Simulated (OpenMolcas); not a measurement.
## Run report: FeHSCl5 (charge −3), excited-state calculation (part 1 of 2)

System: FeHSCl5, charge −3, multiplicity 6.
Method: NEVPT2/ANO-RCC-VDZP, DKH2 (OpenMolcas 26.06).

The run did not end well. The geometry comes from this level: GFN2-xTB.

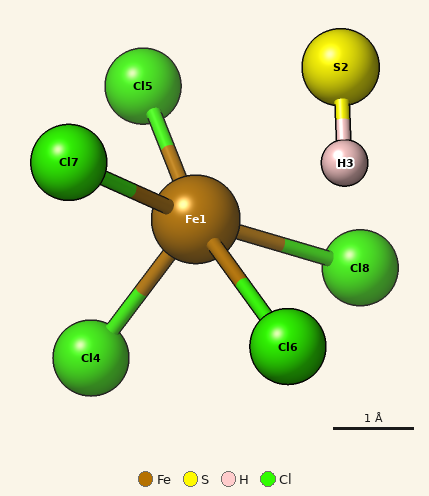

Fig. 1: The structure (ball-and-stick view, seen at a tilt; atoms are numbered from 1 in the order of the input). Sticks mark near contacts. Bond lengths as drawn: Cl–Fe 2.32 to 2.82 Å and H–S 1.33 Å.

Input
```
&GATEWAY
XBAS
Fe.ANO-RCC-VDZP
S.ANO-RCC-VDZP
H.ANO-RCC-VDZP
Cl.ANO-RCC-VDZP
End of Basis
ZMAT
Fe1
S2 1 2.93999
H3 2 1.328876 1 68.45877
Cl4 1 2.319685 3 144.5834 2 179.73629
Cl5 1 2.32989 4 98.88836 3 179.94502
Cl6 3 2.409965 2 150.74281 1 0.77054
Cl7 1 2.507906 4 95.94834 5 95.36302
Cl8 1 2.511803 4 95.91215 5 -95.21032
End of ZMAT
RICD
&SEWARD
Relativistic=R02E00
&RASSCF
FileOrb=$CurrDir/step2.RasOrb
Spin=6
Nactel=5 0 0
Inactive=63
Ras2=5
OrbListing=Nothing
OrbAppear=Compact
&CASPT2
SC-NEVPT2
&RASSI
NrOfJobIphs=1 all
IphNames
JOBMIX
EJob
```

Run as:
```bash
export MOLCAS_MEM=1860
pymolcas step5.input > step5.log
```

The program's output
```
--- Start Module: gateway ---

                                              &GATEWAY

                       available to each process: 1.9 GB of memory, 1 thread

++    Symmetry information:
      ---------------------

                    Character Table for C1

                             E
                    a        1  x, y, xy, Rz, z, xz, Ry, yz, Rx, I
--

++    Basis set information:
      ----------------------

      Basis set label: FE.ANO-RCC...5S4P2D1F.

      Electronic valence basis set:
      ------------------
      Associated Effective Charge  26.000000 au
      Associated Actual Charge     26.000000 au
      Nuclear Model: Point charge

      Shell  nPrim  nBasis  Cartesian Spherical Contaminant
         s      21       5        X
         p      15       4        X
         d      10       2                 X
         f       6       1                 X

      Basis set label: S.ANO-RCC...4S3P1D.

      Electronic valence basis set:
      ------------------
      Associated Effective Charge  16.000000 au
      Associated Actual Charge     16.000000 au
      Nuclear Model: Point charge

      Shell  nPrim  nBasis  Cartesian Spherical Contaminant
         s      17       4        X
         p      12       3        X
         d       5       1                 X

      Basis set label: H.ANO-RCC...2S1P.

      Electronic valence basis set:
      ------------------
      Associated Effective Charge   1.000000 au
      Associated Actual Charge      1.000000 au
      Nuclear Model: Point charge

      Shell  nPrim  nBasis  Cartesian Spherical Contaminant
         s       8       2        X
         p       4       1        X

      Basis set label: CL.ANO-RCC...4S3P1D.

      Electronic valence basis set:
      ------------------
      Associated Effective Charge  17.000000 au
      Associated Actual Charge     17.000000 au
      Nuclear Model: Point charge

      Shell  nPrim  nBasis  Cartesian Spherical Contaminant
         s      17       4        X
         p      12       3        X
         d       5       1                 X
--

++    Molecular structure info:
      -------------------------

                    ************************************************
                    **** Cartesian Coordinates / bohr, angstrom ****
                    ************************************************

     Center  Label                x              y              z                     x              y              z
        1      FE1              0.000000       0.000000       0.000000              0.000000       0.000000       0.000000
        2      S2               0.000000       0.000000       5.555776              0.000000       0.000000       2.939990
        3      H3               2.335813       0.000000       4.633733              1.236059       0.000000       2.452066
        4      CL4              0.660349       0.011692      -4.333530              0.349442       0.006187      -2.293205
        5      CL5             -4.402798      -0.013957       0.017197             -2.329861      -0.007386       0.009100
        6      CL6              5.214355       0.029932       1.104767              2.759318       0.015839       0.584618
        7      CL7              0.376394      -4.693149       0.541501              0.199179      -2.483507       0.286550
        8      CL8              0.335346       4.701722       0.558350              0.177458       2.488044       0.295466

                    ***************************************
                    *    InterNuclear Distances / bohr    *
                    ***************************************

               1 FE1           2 S2            3 H3            4 CL4           5 CL5           6 CL6
    1 FE1      0.000000
    2 S2       5.555776        0.000000
    3 H3       5.189171        2.511212        0.000000
    4 CL4      4.383569        9.911335        9.122451        0.000000
    5 CL5      4.402854        7.075357        8.168321        6.675698        0.000000
    6 CL6      5.330188        6.855791        4.554174        7.093263        9.678552        0.000000
    7 CL7      4.739255        6.878246        6.527735        6.781010        6.708980        6.784588
    8 CL8      4.746620        6.869710        6.535809        6.784725        6.706749        6.777087

               7 CL7           8 CL8
    7 CL7      0.000000
    8 CL8      9.394975        0.000000

                    *******************************************
                    *    InterNuclear Distances / angstrom    *
                    *******************************************

               1 FE1           2 S2            3 H3            4 CL4           5 CL5           6 CL6
    1 FE1      0.000000
    2 S2       2.939990        0.000000
    3 H3       2.745991        1.328876        0.000000
    4 CL4      2.319685        5.244853        4.827393        0.000000
    5 CL5      2.329890        3.744118        4.322489        3.532627        0.000000
    6 CL6      2.820614        3.627928        2.409965        3.753593        5.121669        0.000000
    7 CL7      2.507906        3.639811        3.454329        3.588356        3.550239        3.590249
    8 CL8      2.511803        3.635294        3.458601        3.590322        3.549059        3.586280

               7 CL7           8 CL8
    7 CL7      0.000000
    8 CL8      4.971607        0.000000
--

            Nuclear Potential Energy           1155.64651639 au

--- Stop Module: gateway /rc=_RC_ALL_IS_WELL_ ---
--- Module gateway spent 3 seconds ---

--- Start Module: seward ---

                                              &SEWARD

                       available to each process: 1.9 GB of memory, 1 thread

               SEWARD will generate:
                  Multipole Moment integrals up to order  2
                  Kinetic Energy integrals
                  Nuclear Attraction integrals (point charge)
                  One-Electron Hamiltonian integrals
                  Velocity integrals
                  Relativistic Douglas-Kroll-Hess integrals:
                    - Parametrization         : EXP
                    - DKH order of Hamiltonian: 2
                    - DKH order of Properties : 0
                         - multipole moment operators
                         - electric potential operators
                         - contact operators
                  Orbital angular momentum around (  0.2984   0.0048   0.4112 )
                  Velocity quadrupole around (  0.2984   0.0048   0.4112 )
                  Atomic mean-field integrals
                  RI decomposed two-electron repulsion integrals stored Cholesky style
                   - acCD auxiliary basis
                   - CD Threshold:   1.00E-04

                   Integrals are discarded if absolute value <: 1.00E-14
                   Integral cutoff threshold is set to       <: 1.00E-16

            Nuclear Potential Energy           1155.64651639 au

      Basis set specifications :
      Symmetry species         a
      Basis functions          147

--- Stop Module: seward /rc=_RC_ALL_IS_WELL_ ---
--- Module seward spent 10 seconds ---

--- Start Module: rasscf ---

                                              &RASSCF

                       available to each process: 1.9 GB of memory, 1 thread

      Header of the ONEINT file:
      --------------------------

      OrdInt status: non-squared

      Cartesian coordinates in angstrom:
      -----------------------------------------------------
      No.  Label        X            Y            Z
      -----------------------------------------------------
       1   FE1        0.00000000   0.00000000   0.00000000
       2   S2         0.00000000   0.00000000   2.93999000
       3   H3         1.23605879   0.00000000   2.45206572
       4   CL4        0.34944156   0.00618725  -2.29320536
       5   CL5       -2.32986052  -0.00738565   0.00910030
       6   CL6        2.75931789   0.01583944   0.58461770
       7   CL7        0.19917897  -2.48350745   0.28655011
       8   CL8        0.17745772   2.48804398   0.29546609
      -----------------------------------------------------
      Nuclear repulsion energy = 1155.64651639

++    Wave function specifications:
      -----------------------------

      Number of closed shell electrons         126
      Number of electrons in active shells       5
      Max number of holes in RAS1 space          0
      Max nr of electrons in RAS3 space          0
      Number of inactive orbitals               63
      Number of active orbitals                  5
      Number of secondary orbitals              79
      Spin quantum number                      2.5
      State symmetry                             1
--

++    Orbital specifications:
      -----------------------

      Symmetry species                           1
                                                 a
      Frozen orbitals                            0
      Inactive orbitals                         63
      Active orbitals                            5
      RAS1 orbitals                              0
      RAS2 orbitals                              5
      RAS3 orbitals                              0
      Secondary orbitals                        79
      Deleted orbitals                           0
      Number of basis functions                147
--

++    CI expansion specifications:
      ----------------------------

      Number of CSFs                             1
      Number of determinants                     1
      Number of root(s) required                 1
      Root chosen for geometry opt.              1
      CI root used                               1

      highest root included in the CI            1
      max. size of the explicit Hamiltonian      1
--

++    Optimization specifications:
      ----------------------------

      RASSCF algorithm: LK RI/DF
      Maximum number of macro iterations       200
      Maximum number of SX iterations          100
      Threshold for RASSCF energy            1.000E-08
      Threshold for max MO rotation          1.000E-01
      Threshold for max BLB element          1.000E-04
      Level shift parameter                  5.000E-01
      Make Quasi-Newton update
--

      The MO-coefficients are taken from the file:
      step2.RasOrb
      Title: RASSCF average (pseudo-natural) orbitals

      Total molecular charge   -3.00

      ************************************************************************************************************************
      *                                            Wave function control section                                             *
      ************************************************************************************************************************

                                         RASSCF iterations: Energy and convergence statistics
                                         ----------------------------------------------------

          iter iter root      energy       change     param      element    value   shift minimum  type update hh:mm:ss
 Nr of preliminary CI iterations:   1
      Total energies have been shifted. Add                -3000.00 au
        1   1    4    1  -975.26303142    0.00E+00  -2.81E-05   47  66 1  1.98E-05   0.32   0.00    SX    NO    0:00:02
        2   1    4    1  -975.26303143   -4.44E-09   2.81E-05   47  66 1  1.98E-05   0.32   0.00    SX    NO    0:00:01
        3   1    4    1  -975.26303143   -2.61E-09  -2.80E-05   47  66 1  1.97E-05   0.32   0.00    SX    NO    0:00:01
        4   1    4    1  -975.26303143   -2.35E-09   2.79E-05   47  66 1  1.96E-05   0.32   0.00    SX    NO    0:00:01
      Convergence after  4 iterations
        5   1    4    1  -975.26303144   -2.25E-09   2.79E-05   47  66 1  1.96E-05   0.32   0.00    SX    NO    0:00:01
```

Timing: the OpenMolcas run behind this (8 atoms in its input) lasted 31 s of wall time on one thread of Arm Neoverse V1. The host was shared with other jobs.
